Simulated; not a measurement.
## N2O: one change and its effect

System: N2O, charge +1, multiplicity 2.
Method of run 1: UKS r2SCAN-D4/def2-TZVPP.

The geometry comes from this level: PBE0-D4/def2-TZVPP. Text and figures count atoms from 1; the logs count them from 0 in places.

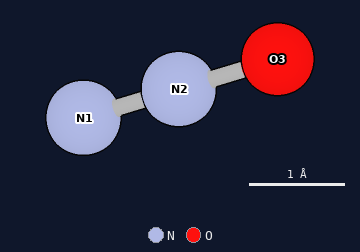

The input geometry (ball-and-stick view, seen at an oblique angle; atoms are numbered from 1 in the order of the input).

Input file, run 1:
```yaml
crystal:
  periodic: [false, false, false]
  atoms:
    - { symbol: "N", position_ang: [0.0, 0.0, -1.14763726] }
    - { symbol: "N", position_ang: [0.0, 0.0, -0.01496126] }
    - { symbol: O, position_ang: [0.0, 0.0, 1.16258851] }
magnetization:
  spin_polarized: true
  initial_magnetization: 1
total_charge: 1
basis:
  gaussian: { orbitals: def2-TZVPP }
hamiltonian:
  xc: r2scan
  dispersion: d4
```

Command:
```bash
dft run input.yaml --threads 2 --pin off --max-ram 5120MiB --backend cpu --events-out ev --progress --plain --runs-dir out
```

Hardware: 2 threads of Intel Xeon @ 2.50GHz (Skylake/Cascade Lake), 189 GiB of memory available, shared host.

Output (run 1):
```
Engine: dft, x86_64-unknown-linux-gnu
Functional definition: r2SCAN
  parameter k0 = 0.174
  parameter k1 = 0.065
  parameter a1 = 4.9479
  exchange = r2scan_x(k0 = k0, k1 = k1, a1 = a1)
  correlation = r2scan_c
461 factors; their error is unknown
mean field evaluation 1: about -5009.0996 eV, gradient 3.0e1 eV
mean field evaluation 2: about -5004.9157 eV, gradient 4.3e1 eV
mean field evaluation 4: about -5011.9960 eV, gradient 1.8e0 eV
mean field evaluation 8: about -5012.0230 eV, gradient 1.3e-1 eV
mean field evaluation 16: about -5012.0156 eV, gradient 3.1e-4 eV
mean field -5012.01555167 eV, -184.1881742576 hartree, gradient 6.8e-5 eV, S^2 0.772905; 1 other end points of the search recorded, 0 dependent functions left out
reference -5012.01555687 eV, -184.1881744487 hartree; 11, 10 occupied and 82, 83 virtual orbitals, 461 factors
Total energy: -5012.02023056 eV, -184.1883462036 hartree
```

Run 2 used a changed input.

The two runs side by side:

```tsv
quantity	run 1	run 2
outcome	converged	converged
total energy (hartree)	−184.188346	−184.097010
⟨S²⟩	0.773	0.758
basis functions	93	93
wall time (shared host)	18 s	10 s
```

Which change of the input explains these differences?

The change (lines with − go, lines with + come):
```diff
-  xc: r2scan
+  xc: pbe
```

The total energies belong to different methods, so their difference says nothing on which is more stable or more accurate. The functional changes from r2SCAN to PBE. On the same kind of shared host run 2 took about 0.59 times as long.

Output (run 2):
```
Engine: dft, x86_64-unknown-linux-gnu
Functional definition: PBE
  parameter kappa = 0.804
  parameter beta = 0.06672455060314922
  exchange = pbe_x(kappa = kappa, mu = beta*pi^2/3)
  correlation = pbe_c(beta = beta)
461 factors; their error is unknown
mean field evaluation 1: about -5005.7505 eV, gradient 3.4e1 eV
mean field evaluation 2: about -4999.7924 eV, gradient 5.1e1 eV
mean field evaluation 4: about -5009.5137 eV, gradient 1.0e0 eV
mean field evaluation 8: about -5009.5143 eV, gradient 2.3e-1 eV
mean field evaluation 16: about -5009.5144 eV, gradient 2.5e-5 eV
mean field -5009.51437887 eV, -184.0962578526 hartree, gradient 2.5e-5 eV, S^2 0.758379; 1 other end points of the search recorded, 0 dependent functions left out
reference -5009.51439492 eV, -184.0962584426 hartree; 11, 10 occupied and 82, 83 virtual orbitals, 461 factors
Total energy: -5009.53485522 eV, -184.0970103447 hartree
```
